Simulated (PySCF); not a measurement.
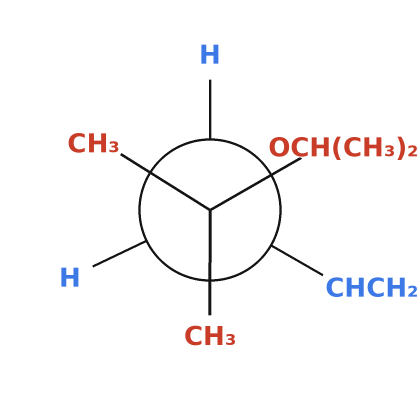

A Newman projection along the C–C bond, carbon in front; angles are drawn as computed, but eclipsed bonds slightly apart. The geometry was computed by an optimisation with PBE0-D3(BJ)/def2-SVP. No frequency run is at hand to confirm it as a minimum.

Which molecule is it?

C9H18O, C=CCC(C)(C)OC(C)C

What is the torsion angle from the front OCH(CH3)2 to the back CHCH2? The sign is positive where the front bond must turn clockwise to cover the back bond.

60°, synclinal (gauche). The conformation about this bond is staggered.

Cost: the PBE0-D3(BJ)/def2-SVP geometry optimisation behind this (28 atoms in its input) took 7.1 min (wall time) on one thread (processor not recorded).
